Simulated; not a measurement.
# free-standing square Fe monolayer, spacing 2.394 A: exchange against strain, a fit and a prediction

One exchange coupling of free-standing square Fe monolayer, spacing 2.394 A was computed for several values of in-plane strain. Fit a simple law to all rows but one, and predict the row left out.

Program: an electronic-structure code. Level of theory: LDA; plane-wave spin-polarised DFT, collinear, PAW, exchange couplings from one run's states; PAW set soft_1. Results are calculated unless marked as measured.

In doubt: couplings from runs with rigid moments are approximate, which bears on exchange couplings and what follows from them.

## Step 1: The structure

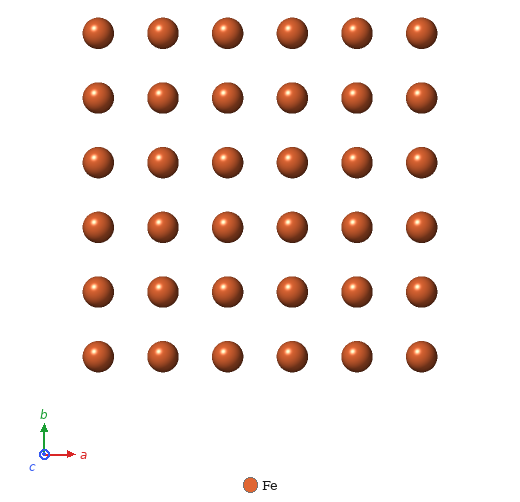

Start, viewed from above; iron orange. 5×5×1 cells are drawn. Some periodic images of atoms are drawn too.

The cell holds 1 atom: 1 Fe. Cell: a = 2.394 Å, b = 2.394 Å, c = 14.000 Å, α = 90.0°, β = 90.0°, γ = 90.0°. model lattice. Vacuum lies along c.

## Step 2: The reference run

input.yaml reads:

```yaml
crystal:
  lattice:
    - [2.394, 0.0, 0.0]
    - [0.0, 2.394, 0.0]
    - [0.0, 0.0, 14.0]
  atoms:
    - { symbol: Fe, position: [0.0, 0.0, 0.5], spin: 2.7 }
magnetization:
  spin_polarized: true
kpoints:
  mp_grid: { grid: [16, 16, 1] }
  band_path:
    path: [[0.0, 0.0, 0.0], [0.0, 0.5, 0.0], [0.5, 0.5, 0.0], [0.0, 0.0, 0.0]]
    npoints: 11
hamiltonian:
  xc: lda
  pseudopotentials: { kind: paw, paw: { folder: soft_1 }, xc_functional: pbe }
scf:
  occupations: { method: fermi_dirac, width: 0.15 }
  lower_state_search: "off"
output:
  write_bands: true
  eigenstates:
    nscf_kmesh: { grid: [24, 24, 1] }
    top_band: c16
    exchange_couplings: { magnetic: [{ species: Fe }], moments: rigid }
checkpoint:
  read: ground.run
```

Started as:

```console
$ dft run input.yaml --threads 4 --pin off --max-ram 8192MiB --backend cpu --events-out ev --progress --plain --runs-dir out
```

Numbers of over 12 decimals in the logs are rounded to 6 here.

Log:

```text
[...]
k-point 0 ↑: bands = [... 4 lower, -7.1771, -5.1810, -4.1866, -2.5171, -2.5171, -1.8773, -1.3195, 2.8471, ... 2 higher]
  k-point 1 ↑: bands = [... 4 lower, -7.0613, -5.1286, -4.1533, -2.7189, -2.5107, -1.9237, -1.0693, 2.9446, ... 2 higher]
  k-point 2 ↑: bands = [... 4 lower, -6.7304, -4.9657, -4.0557, -3.1114, -2.4925, -2.0539, -0.5220, 3.2370, ... 2 higher]
  k-point 44 ↓: bands = [... 4 lower, -3.7451, -1.6641, -1.6641, 0.0280, 1.6693, 6.3792, 6.3792, 11.4829, ... 2 higher]
[key lines of the parts left out:]
SCF converged after 2 iterations
Magnetization: 2.8613 μB (9.4307 up, 6.5693 down)
Free energy (F): -4417.596511 eV
Fermi energy:    -1.485809 eV
```

Run time: 5.3 s. Hardware: 4 threads of Arm Neoverse V2, shared host; peak memory 0.43 GiB; 20 s of CPU time.

The state is ferromagnetic, the couplings are taken by the formula for rigid moments, and E = −Σ J_ij e_i·e_j over ordered pairs of unit vectors. The series follows the Fe–Fe pairs at 2.39 Å that are the strongest in this run. The other runs scale the plane of the sheet and the atoms with it by 1 + ε, without relaxing, and converge the same order anew.

## Step 3: The series

| strain ε (%) | J (meV) | mean-field temperature (K) | largest moment (μB) | cheapest rotation on the mesh | gap |
| --- | --- | --- | --- | --- | --- |
| -4 | 22.69 | 392 | 2.48 | negative | none |
| -2 | ? | ? | ? | ? | ? |
| -1 | 28.73 | 612 | 2.67 | not negative | none |
| 0 | 29.88 | 662 | 2.72 | not negative | none |
| +1 | 30.89 | 704 | 2.77 | not negative | none |
| +2 | 31.88 | 745 | 2.81 | not negative | none |
| +4 | 33.84 | 829 | 2.89 | not negative | none |

The cheapest rotation is the lowest energy of a small turn of the moments; a negative one marks a state that is not the lowest by its couplings. Wanted: J at strain ε = -2 %.

## Step 4: The fit

J is a net of several terms, and no law is assured; as a first guess try a power of the distance, |J| ∝ d^(−n), a straight line of ln|J| against ln(1 + ε): ln|J| = a + b ln(1 + ε), with n = −b.

| x = ln(1 + ε) | y = ln\|J\| | x − x̄ | y − ȳ | fit |
| --- | --- | --- | --- | --- |
| -0.04082 | 3.122 | -0.0438 | -0.260 | 3.166 |
| -0.01005 | 3.358 | -0.0131 | -0.0239 | 3.318 |
| 0 | 3.397 | -0.00302 | 0.0153 | 3.367 |
| 0.009950 | 3.430 | 0.00693 | 0.0486 | 3.416 |
| 0.01980 | 3.462 | 0.0168 | 0.0801 | 3.464 |
| 0.03922 | 3.522 | 0.0362 | 0.140 | 3.560 |

With x̄ = 0.003017 and ȳ = 3.382, least squares gives b = Σ(x − x̄)(y − ȳ)/Σ(x − x̄)² = 4.918 and a = ȳ − b x̄ = 3.367. At x = -0.02020 the line gives y = 3.268, so J = 26.2 meV.

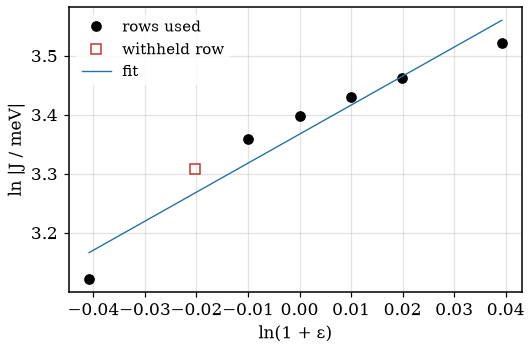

The straight-line fit, with the withheld run beside it.

## Step 5: Outcome

- J predicted by the fit: 26.2 meV
- J of the withheld run: 27.3 meV
- mean-field temperature of the withheld run: 553 K
- largest moment of the withheld run: 2.61 μB
- its cheapest rotation and gap: not negative, none

**Reading.** The fit predicts 26.2 meV, and the withheld run gave 27.3 meV: a miss of 4.0 %. The line holds the rows used within 5 % of J. The mean exponent is n = -4.9; between neighbouring rows it runs from -7.7 to -3.1. This coupling grows as the lattice expands, against what falling overlap alone would give. In 7 of the 7 runs the program gave no Tyablikov temperature (state not lowest and low dimensional). Where the cheapest rotation is negative the state is not the lowest by its own couplings, or nearly so, and the mean-field temperature can be that of another order; the fit is made on J alone.

**Limits.** Computed site moments are counted inside spheres whose size follows the cell. Couplings at rigid moments can miss size and sign. Atoms were strained with the cell and not relaxed. Temperatures are mean-field values for classical spins, which lie above the model's own transition. Against total energies, these couplings put the other orders at 92 meV («antiferro q=(0,1/2,0) +−», self-consistent 123) and 234 meV («antiferro q=(1/2,1/2,0) +−», self-consistent 254) a magnetic atom above «ferro +» (free energies at a smearing of 0.15 eV; pairs out to 5.4 Å, the last 1 Å of which moves the sums by up to 4.5 meV; q in fractions of the reciprocal vectors of the smallest cell). Left out of this account: 4 Monte Carlo runs that failed a check (kept pairs that miss the full mean field or do not join the spins in all directions, a cold end out of equilibrium, or a doubtful anisotropy). The program's own search for lower states was off in the run that this rests on.

[Logs and program files are shortened in this print: banners, set-up blocks, solver, clock and traceback lines can be left out without a mark of their own.]

[Logs are printed without paths, hosts, clocks, repeated set-up lines and the standing remarks that a program may print on its own settings, such as how far it seeks lower states.]

[Hosts, paths, dates, database ids (printed as entryN), source tags and the programs' standing remarks are cut or masked in the printed files.]

[Where a cell is said to come from a database of computed structures, the database is the Materials Project.]
